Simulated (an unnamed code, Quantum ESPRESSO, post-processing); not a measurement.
# Au(111), 4 layers, one monolayer of Cl on fcc sites: capacitance across a vacuum gap, part 4 of 6

How does the Fermi level of Au(111), 4 layers, one monolayer of Cl on fcc sites move as charge is added against a counter-electrode?

Quantum ESPRESSO 7.5; plane-wave DFT, PBE, GBRV ultrasoft pseudopotentials; geometry by the unnamed code with PAW datasets.

So far. Step 5 (SCF with pw.x): The electrode's potential over the Fermi level goes from 5.215 to 6.715 eV, the far face's from 5.239 to 5.240 eV. Step 6 (SCF with pw.x: charge 0.0108 e): The electrode's potential over the Fermi level goes from 6.715 to 8.219 eV, the far face's from 5.240 to 5.246 eV.

## Step 7: Ground state: charge 0.0216 e

Contents of q4.in:

```
&control
  prefix = 'q4'
  outdir = './out'
  pseudo_dir = './pseudo'
  calculation = 'scf'
  tprnfor = .true.
/
&system
  ibrav = 0
  nat = 5
  ntyp = 2
  ecutwfc = 40
  ecutrho = 200
  occupations = 'smearing'
  smearing = 'mv'
  degauss = 0.02
  assume_isolated = 'esm'
  esm_bc = 'bc3'
  tot_charge = 0.0216
/
&electrons
  conv_thr = 1e-08
  mixing_beta = 0.4
  electron_maxstep = 120
  mixing_mode = 'local-TF'
  startingpot = 'file'
/
ATOMIC_SPECIES
  Au  196.9666  au_pbe_v1.uspp.F.UPF
  Cl  35.4500  cl_pbe_v1.4.uspp.F.UPF
CELL_PARAMETERS angstrom
  2.88499566719813 0.00000000000000 0.00000000000000
  1.44249783359907 2.49847953760162 0.00000000000000
  0.00000000000000 0.00000000000000 25.06676729490000
ATOMIC_POSITIONS crystal
  Au  -0.000000000000 -0.000000000000 -0.149075787076
  Au  0.333333333333 0.333333333333 -0.055103194976
  Au  0.666666666667 0.666666666667 0.042691301239
  Au  -0.000000000000 -0.000000000000 0.140000573519
  Cl  0.333333333333 0.333333333333 0.240830737882
K_POINTS automatic
  12 12 1 0 0 0
```

Command:

```console
> cp -r out/q3.save out/q4.save
> OMP_NUM_THREADS=1 mpirun -n 4 pw.x -nk 4 -in q4.in > q4.out
```

What it wrote:

```text
[banner, memory and clock lines left out]
Program PWSCF v.7.5 starts
[...]
Message from routine setup:
[...]
number of electrons       =        50.98
     number of Kohn-Sham states=           31
     kinetic-energy cutoff     =      40.0000  Ry
     charge density cutoff     =     200.0000  Ry
[...]
number of k points=    19  Marzari-Vanderbilt smearing, width (Ry)=  0.0200
[...]
Dense  grid:    58353 G-vectors     FFT dimensions: (  25,  25, 216)
[...]
The initial density is read from file :
[...]
negative rho (up, down):  1.569E-02 0.000E+00
     Starting wfcs are   40 randomized atomic wfcs
[...]
negative rho (up, down):  1.488E-02 0.000E+00
[...]
estimated scf accuracy    <       1.66416049 Ry
[...]
negative rho (up, down):  1.534E-02 0.000E+00
[...]
estimated scf accuracy    <       0.26126433 Ry
[...]
negative rho (up, down):  1.628E-02 0.000E+00
[...]
estimated scf accuracy    <       0.00977246 Ry
[...]
negative rho (up, down):  1.637E-02 0.000E+00
[...]
estimated scf accuracy    <       0.01188856 Ry
[...]
negative rho (up, down):  1.546E-02 0.000E+00
[...]
estimated scf accuracy    <       0.00116250 Ry
[...]
negative rho (up, down):  1.556E-02 0.000E+00
[...]
estimated scf accuracy    <       0.00488801 Ry
[...]
negative rho (up, down):  1.548E-02 0.000E+00
[...]
estimated scf accuracy    <       0.00037824 Ry
[...]
negative rho (up, down):  1.546E-02 0.000E+00
[...]
estimated scf accuracy    <       0.00085400 Ry
[...]
negative rho (up, down):  1.546E-02 0.000E+00
[...]
estimated scf accuracy    <       0.00044077 Ry
[...]
negative rho (up, down):  1.558E-02 0.000E+00
[...]
estimated scf accuracy    <       0.00045457 Ry
[...]
negative rho (up, down):  1.573E-02 0.000E+00
[...]
estimated scf accuracy    <       0.00099147 Ry
[...]
negative rho (up, down):  1.573E-02 0.000E+00
[...]
estimated scf accuracy    <       0.00009438 Ry
[...]
negative rho (up, down):  1.571E-02 0.000E+00
[...]
estimated scf accuracy    <       0.00016175 Ry
[...]
negative rho (up, down):  1.569E-02 0.000E+00
[...]
estimated scf accuracy    <       0.00004007 Ry
[...]
negative rho (up, down):  1.567E-02 0.000E+00
[...]
estimated scf accuracy    <       0.00004383 Ry
[...]
negative rho (up, down):  1.565E-02 0.000E+00
[...]
estimated scf accuracy    <       0.00000456 Ry
[...]
negative rho (up, down):  1.565E-02 0.000E+00
[...]
estimated scf accuracy    <       0.00000564 Ry
[...]
negative rho (up, down):  1.565E-02 0.000E+00
[...]
estimated scf accuracy    <       0.00000604 Ry
[...]
negative rho (up, down):  1.567E-02 0.000E+00
[...]
estimated scf accuracy    <       0.00000587 Ry
[...]
negative rho (up, down):  1.567E-02 0.000E+00
[...]
estimated scf accuracy    <       0.00000539 Ry
[...]
negative rho (up, down):  1.568E-02 0.000E+00
[...]
estimated scf accuracy    <       0.00000544 Ry
[...]
negative rho (up, down):  1.567E-02 0.000E+00
[...]
estimated scf accuracy    <       0.00000633 Ry
[...]
negative rho (up, down):  1.568E-02 0.000E+00
[...]
estimated scf accuracy    <       0.00000557 Ry
[...]
negative rho (up, down):  1.566E-02 0.000E+00
[...]
estimated scf accuracy    <       0.00000875 Ry
[...]
negative rho (up, down):  1.567E-02 0.000E+00
[...]
estimated scf accuracy    <       0.00000394 Ry
[...]
negative rho (up, down):  1.566E-02 0.000E+00
[...]
estimated scf accuracy    <       0.00000093 Ry
[...]
negative rho (up, down):  1.566E-02 0.000E+00
[...]
estimated scf accuracy    <       0.00000380 Ry
[...]
negative rho (up, down):  1.568E-02 0.000E+00
[...]
estimated scf accuracy    <       0.00000352 Ry
[...]
negative rho (up, down):  1.565E-02 0.000E+00
[...]
estimated scf accuracy    <       0.00000537 Ry
[...]
negative rho (up, down):  1.565E-02 0.000E+00
[...]
estimated scf accuracy    <       0.00000266 Ry
[...]
negative rho (up, down):  1.567E-02 0.000E+00
[...]
estimated scf accuracy    <       0.00000162 Ry
[...]
negative rho (up, down):  1.570E-02 0.000E+00
[...]
estimated scf accuracy    <       0.00000066 Ry
[...]
negative rho (up, down):  1.569E-02 0.000E+00
[...]
estimated scf accuracy    <       0.00000026 Ry
[...]
negative rho (up, down):  1.569E-02 0.000E+00
[...]
estimated scf accuracy    <       0.00000008 Ry
[...]
negative rho (up, down):  1.569E-02 0.000E+00
[...]
estimated scf accuracy    <       0.00000002 Ry
[...]
negative rho (up, down):  1.570E-02 0.000E+00
[...]
estimated scf accuracy    <       0.00000002 Ry
[...]
negative rho (up, down):  1.571E-02 0.000E+00
[...]
the Fermi energy is    -9.7273 ev
!    total energy              =    -493.15471248 Ry
     estimated scf accuracy    <          4.9E-09 Ry
     smearing contrib. (-TS)   =       0.00012703 Ry
     internal energy E=F+TS    =    -493.15483951 Ry
[...]
one-electron contribution =  -47495.03481066 Ry
     hartree contribution      =   23762.01707276 Ry
     xc contribution           =    -258.29130570 Ry
     ewald contribution        =   23498.15420408 Ry
     convergence has been achieved in  37 iterations
     negative rho (up, down):  1.571E-02 0.000E+00
[...]
Total force =     0.029378     Total SCF correction =     0.000333
[...]
```

This step gave:

```
Fermi energy                                                   : -9.727 eV
vacuum line at the lower end of the cell, over the Fermi level : 5.243 eV
slope of the potential above                                   : 0.5399 eV/Å
vacuum line at the upper end of the cell, over the Fermi level : 9.726 eV
```

The electrode's potential over the Fermi level goes from 8.219 to 9.726 eV, the far face's from 5.246 to 5.243 eV.

## Step 8: SCF with pw.x: charge 0.0432 e

q5.in is the input of step 7 with these lines changed:

```diff
@@ -1,3 +1,3 @@
 &control
-  prefix = 'q4'
+  prefix = 'q5'
   outdir = './out'
@@ -18,3 +18,3 @@
   esm_bc = 'bc3'
-  tot_charge = 0.0216
+  tot_charge = 0.0432
 /
```

Command:

```console
> cp -r out/q4.save out/q5.save
> OMP_NUM_THREADS=1 mpirun -n 4 pw.x -nk 4 -in q5.in > q5.out
```

What it wrote:

```text
[banner, memory and clock lines left out]
Program PWSCF v.7.5 starts
[...]
Message from routine setup:
[...]
number of electrons       =        50.96
     number of Kohn-Sham states=           31
     kinetic-energy cutoff     =      40.0000  Ry
     charge density cutoff     =     200.0000  Ry
[...]
number of k points=    19  Marzari-Vanderbilt smearing, width (Ry)=  0.0200
[...]
Dense  grid:    58353 G-vectors     FFT dimensions: (  25,  25, 216)
[...]
The initial density is read from file :
[...]
negative rho (up, down):  1.570E-02 0.000E+00
     Starting wfcs are   40 randomized atomic wfcs
[...]
negative rho (up, down):  1.448E-02 0.000E+00
[...]
estimated scf accuracy    <       6.42285549 Ry
[...]
negative rho (up, down):  1.563E-02 0.000E+00
[...]
estimated scf accuracy    <       1.14832061 Ry
[...]
negative rho (up, down):  1.695E-02 0.000E+00
[...]
estimated scf accuracy    <       0.04767960 Ry
[...]
negative rho (up, down):  1.759E-02 0.000E+00
[...]
estimated scf accuracy    <       0.03584172 Ry
[...]
negative rho (up, down):  1.532E-02 0.000E+00
[...]
estimated scf accuracy    <       0.00335523 Ry
[...]
negative rho (up, down):  1.530E-02 0.000E+00
[...]
estimated scf accuracy    <       0.04584492 Ry
[...]
negative rho (up, down):  1.483E-02 0.000E+00
[...]
estimated scf accuracy    <       0.01076550 Ry
[...]
negative rho (up, down):  1.496E-02 0.000E+00
[...]
estimated scf accuracy    <       0.00041599 Ry
[...]
negative rho (up, down):  1.501E-02 0.000E+00
[...]
estimated scf accuracy    <       0.00083702 Ry
[...]
negative rho (up, down):  1.569E-02 0.000E+00
[...]
estimated scf accuracy    <       0.00094459 Ry
[...]
negative rho (up, down):  1.587E-02 0.000E+00
[...]
estimated scf accuracy    <       0.00049601 Ry
[...]
negative rho (up, down):  1.576E-02 0.000E+00
[...]
estimated scf accuracy    <       0.00051736 Ry
[...]
negative rho (up, down):  1.571E-02 0.000E+00
[...]
estimated scf accuracy    <       0.00019190 Ry
[...]
negative rho (up, down):  1.575E-02 0.000E+00
[...]
estimated scf accuracy    <       0.00004932 Ry
[...]
negative rho (up, down):  1.569E-02 0.000E+00
[...]
estimated scf accuracy    <       0.00003011 Ry
[...]
negative rho (up, down):  1.568E-02 0.000E+00
[...]
estimated scf accuracy    <       0.00001599 Ry
[...]
negative rho (up, down):  1.568E-02 0.000E+00
[...]
estimated scf accuracy    <       0.00001503 Ry
[...]
negative rho (up, down):  1.570E-02 0.000E+00
[...]
estimated scf accuracy    <       0.00000521 Ry
[...]
negative rho (up, down):  1.570E-02 0.000E+00
[...]
estimated scf accuracy    <       0.00001081 Ry
[...]
negative rho (up, down):  1.573E-02 0.000E+00
[...]
estimated scf accuracy    <       0.00000562 Ry
[...]
negative rho (up, down):  1.571E-02 0.000E+00
[...]
estimated scf accuracy    <       0.00000020 Ry
[...]
negative rho (up, down):  1.571E-02 0.000E+00
[...]
estimated scf accuracy    <       0.00000023 Ry
[...]
negative rho (up, down):  1.571E-02 0.000E+00
[...]
estimated scf accuracy    <       0.00000015 Ry
[...]
negative rho (up, down):  1.571E-02 0.000E+00
[...]
estimated scf accuracy    <       0.00000008 Ry
[...]
negative rho (up, down):  1.571E-02 0.000E+00
[...]
estimated scf accuracy    <       0.00000074 Ry
[...]
negative rho (up, down):  1.571E-02 0.000E+00
[...]
estimated scf accuracy    <       0.00000019 Ry
[...]
negative rho (up, down):  1.571E-02 0.000E+00
[...]
estimated scf accuracy    <       0.00000017 Ry
[...]
negative rho (up, down):  1.571E-02 0.000E+00
[...]
estimated scf accuracy    <       0.00000025 Ry
[...]
negative rho (up, down):  1.572E-02 0.000E+00
[...]
estimated scf accuracy    <       0.00000016 Ry
[...]
negative rho (up, down):  1.572E-02 0.000E+00
[...]
estimated scf accuracy    <       0.00000003 Ry
[...]
negative rho (up, down):  1.572E-02 0.000E+00
[...]
estimated scf accuracy    <       0.00000003 Ry
[...]
negative rho (up, down):  1.572E-02 0.000E+00
[...]
estimated scf accuracy    <       0.00000003 Ry
[...]
negative rho (up, down):  1.572E-02 0.000E+00
[...]
estimated scf accuracy    <       0.00000003 Ry
[...]
negative rho (up, down):  1.572E-02 0.000E+00
[...]
estimated scf accuracy    <       0.00000005 Ry
[...]
negative rho (up, down):  1.572E-02 0.000E+00
[...]
estimated scf accuracy    <       0.00000007 Ry
[...]
negative rho (up, down):  1.573E-02 0.000E+00
[...]
estimated scf accuracy    <       0.00000005 Ry
[...]
negative rho (up, down):  1.573E-02 0.000E+00
[...]
the Fermi energy is   -12.7569 ev
!    total energy              =    -493.13686757 Ry
     estimated scf accuracy    <          4.4E-09 Ry
     smearing contrib. (-TS)   =       0.00006508 Ry
     internal energy E=F+TS    =    -493.13693265 Ry
[...]
one-electron contribution =  -47483.70426292 Ry
     hartree contribution      =   23750.68832309 Ry
     xc contribution           =    -258.27519690 Ry
     ewald contribution        =   23498.15420408 Ry
     convergence has been achieved in  37 iterations
     negative rho (up, down):  1.573E-02 0.000E+00
[...]
Total force =     0.029368     Total SCF correction =     0.000466
[...]
```

Numbers from this step:

| Quantity | Value |
| --- | --- |
| Fermi energy | -12.76 eV |
| vacuum line at the lower end of the cell, over the Fermi level | 5.245 eV |
| slope of the potential above | 1.080 eV/Å |
| vacuum line at the upper end of the cell, over the Fermi level | 12.75 eV |

The electrode's potential over the Fermi level goes from 9.726 to 12.754 eV, the far face's from 5.243 to 5.245 eV.

Gauss's law asks for a slope of 180.95 q/A = 1.084 eV/Å in the gap; the run gives 1.080.

Each curve counts from the Fermi level of its own run.

The potential energy (potential at -0.0216 e) oscillates, so the rows of the table below give means over windows of 2.5 Å about each position, cut where the curve ends. Its maxima inside the range that stand out by 2 % of the span (Å: eV): -3.7: -1.89, -2.5: 0.421, -1.4: -2.19, -0.1: 0.969, 1.0: -2.11, 2.3: 1.13, 3.5: -1.89, 4.9: 3.26, 7.8: 6.11. Its minima: -4.2: -2.56, -3.2: -2.70, -1.9: -3.02, -0.9: -2.96, 0.7: -2.86, 1.5: -2.90, 3.1: -2.58, 4.0: -2.67, 6.0: -18.6.

The runs together. The potential energy by z; means over each step:

| z (Å) | potential at -0.0216 e (eV) | potential at -0.0108 e (eV) | potential at 0 e (eV) | potential at 0.0108 e (eV) | potential at 0.0216 e (eV) | potential at 0.0432 e (eV) |
| --- | --- | --- | --- | --- | --- | --- |
| -11.28 | 5.24 | 5.24 | 5.24 | 5.25 | 5.24 | 5.25 |
| -8.78 | 5.24 | 5.24 | 5.24 | 5.25 | 5.24 | 5.24 |
| -6.28 | 4.97 | 4.97 | 4.97 | 4.98 | 4.98 | 4.98 |
| -3.78 | -1.11 | -1.11 | -1.11 | -1.10 | -1.11 | -1.10 |
| -1.28 | -1.62 | -1.63 | -1.63 | -1.62 | -1.62 | -1.62 |
| 1.22 | -1.48 | -1.48 | -1.48 | -1.48 | -1.48 | -1.48 |
| 3.72 | -0.917 | -0.913 | -0.908 | -0.899 | -0.895 | -0.887 |
| 6.22 | -3.88 | -3.84 | -3.81 | -3.78 | -3.74 | -3.68 |
| 8.72 | 5.72 | 6.19 | 6.66 | 7.13 | 7.61 | 8.58 |
| 11.22 | 4.45 | 5.58 | 6.71 | 7.86 | 9.00 | 11.3 |

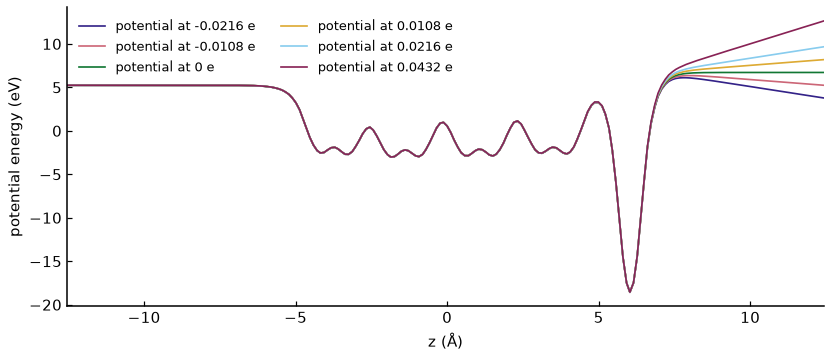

Potential energy against z.

## Step 9: Potential against charge, and the capacitance

Numbers from this step:

- mean capacitance (straight-line fit): 1.595 μF/cm²
- effective gap ε₀/C: 5.552 Å

The electrode's potential less the Fermi level by charge of the slab:

| charge of the slab (1e13 e/cm²) | electrode's potential less the Fermi level (eV) |
| --- | --- |
| -3.00 | 3.72 |
| -1.50 | 5.22 |
| 0.00 | 6.71 |
| 1.50 | 8.22 |
| 3.00 | 9.73 |
| 5.99 | 12.8 |

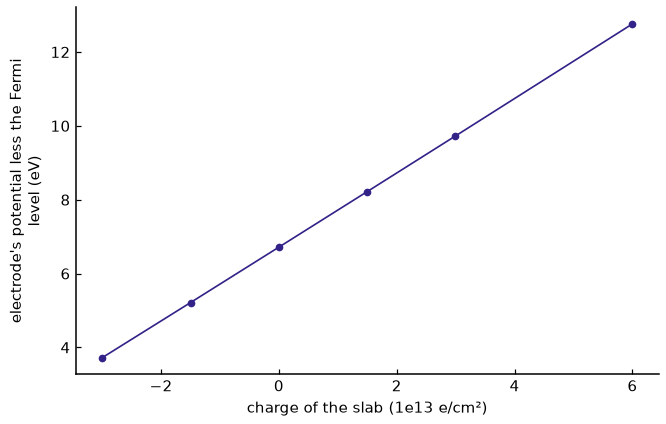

Electrode's potential less the Fermi level against charge of the slab.

Differential capacitance against charge of the slab:

| charge of the slab (1e13 e/cm²) | differential capacitance (μF/cm²) |
| --- | --- |
| -2.25 | 1.61 |
| -0.75 | 1.60 |
| 0.75 | 1.60 |
| 2.25 | 1.59 |
| 4.49 | 1.59 |

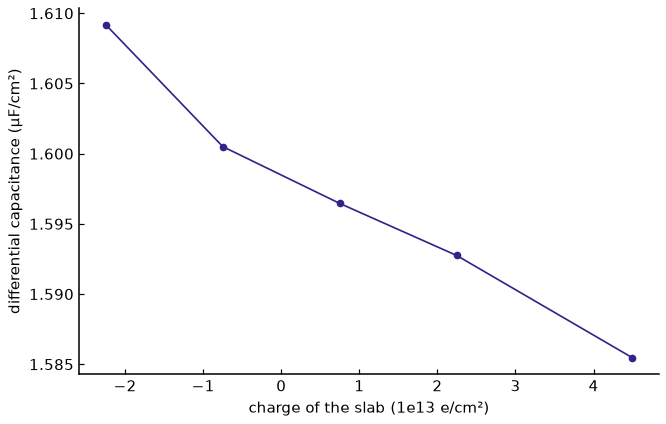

Differential capacitance, plotted against charge of the slab.

[end of part 4 of 6]

[Logs are printed without paths, hosts, clocks, repeated set-up lines and the standing remarks that a program may print on its own settings, such as how far it seeks lower states.]

[Hosts, paths, dates, database ids (printed as entryN), source tags and the programs' standing remarks are cut or masked in the printed files.]

[Maps of the electrostatic potential energy from the unnamed code leave out the sawtooth potential of an applied field or a dipole correction, so their vacuum need not be flat; planar profiles and work functions include it.]
